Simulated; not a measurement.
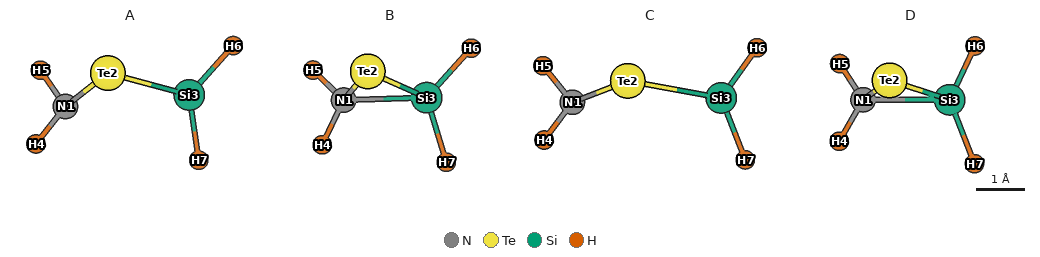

4 geometries from one relaxation of SiNH4Te (charge +1), in shuffled order. Style: ball-and-stick. Shown face on.

The calculation used an electronic-structure code, RKS PBE0-D4/def2-TZVP. (force threshold 0.005 eV/Å; at most 200 steps)

Question: Order the frames from highest to lowest energy.

Answer: C, A, B, D. They are steps 0, 3, 6, 12, at +46.2 kcal/mol, +34.3 kcal/mol, +7.43 kcal/mol relative to the last. The largest move after the best rigid fit is that of H6, 0.90 Å. Largest moves by element: H 0.90 Å, Si 0.67 Å, N 0.65 Å, Te 0.51 Å. Among the contacts that change: N1–Si3 3.147 → 1.829 Å, N1–Te2 2.034 → 2.185 Å, Te2–Si3 2.482 → 2.426 Å. New bonds form: N1–Si3 (3.15 → 1.83 Å). Among the angles between lasting bonds that change: N1–Te2–Si3 87.8° → 46.4°, H6–Si3–H7 108.7° → 119.0°, Te2–Si3–H7 125.6° → 119.6°. The energy falls by 46.2 kcal/mol in 11 accepted moves (12 points after the start). Largest force component: 0.35 eV/Å at the start, 0.0027 eV/Å at the end. The line search rejected the trial step at point 11 of the run. Cost: 33 s on 2 threads of Arm Neoverse V2 (shared host).
